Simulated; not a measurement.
# Band structure of 2H-MoSe₂ monolayer in an electric field

2H-MoSe₂ monolayer, a = 3.307 Å in the plane. Calculated with the r²SCAN functional (a plane-wave cutoff of 500 eV and 18 × 18 × 1 k-points). The field stands at right angles to the layer. Each panel has its zero at its own valence-band top.

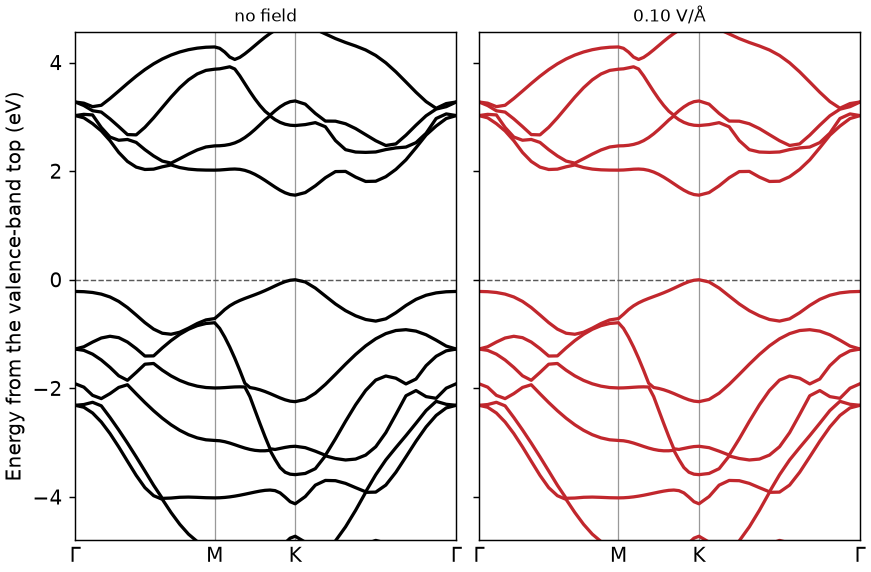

| field | gap on the path (eV) | smallest vertical gap (eV) | valence top | conduction bottom |
| --- | --- | --- | --- | --- |
| no field | 1.56 | 1.56 | K | K |
| 0.10 V/Å | 1.56 | 1.56 | K | K |

The gap on this path changes by less than 0.01 eV. The run leaves out spin–orbit coupling, which splits some of these bands by up to a few tenths of an eV.

What the underlying runs cost (r2SCAN-D4, MoSe2, 3 atoms, k-mesh 18×18×1, cutoff 500 eV), all on 4 threads of Arm Neoverse V2, shared host:

| run | wall time |
| --- | --- |
| SCF, bands and DOS | 23 s |
| SCF and bands (altered settings) | 42 s |
